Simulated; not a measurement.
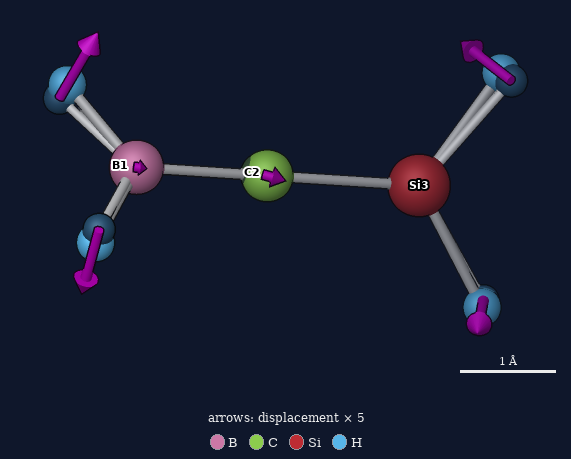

This is a relaxation of CH$_{4}$BSi (multiplicity 2). The starting structure is drawn faded, the final one solid; purple arrows show the displacements, magnified 5 times. The two geometries are superimposed by the best rigid fit.

The picture is a ball-and-stick view, seen at a tilt.

Computed with an electronic-structure code, UKS PBE0-D4/def2-TZVP. Set-up: force threshold 0.005 eV/Å; at most 200 steps.

**Which element moves most?**

Hydrogen: up to 0.19 Å, against 0.05 Å for carbon.

**Describe the change and its energy.**

The energy falls by 2.98 kcal/mol in 8 accepted moves (11 points after the start). Largest force component: 1.6 eV/Å at the start, 0.0026 eV/Å at the end. The line search rejected the trial steps at points 4, 6, 8 of the run, counted from 0. An H atom moves most after the best rigid fit: 0.19 Å. By element the largest moves are H 0.19 Å, C 0.05 Å, B 0.03 Å, Si 0.01 Å. Among the contacts that change: C–Si 1.747 → 1.690 Å, B–H 1.177 → 1.202 Å, B–C 1.435 → 1.457 Å, H–Si 1.466 → 1.480 Å. Among the angles between lasting bonds that change: H–Si–H 107.7° → 113.8°, C–Si–H 126.2° → 123.1°. Cost: 40 s on 2 threads of Arm Neoverse V1 (shared host).
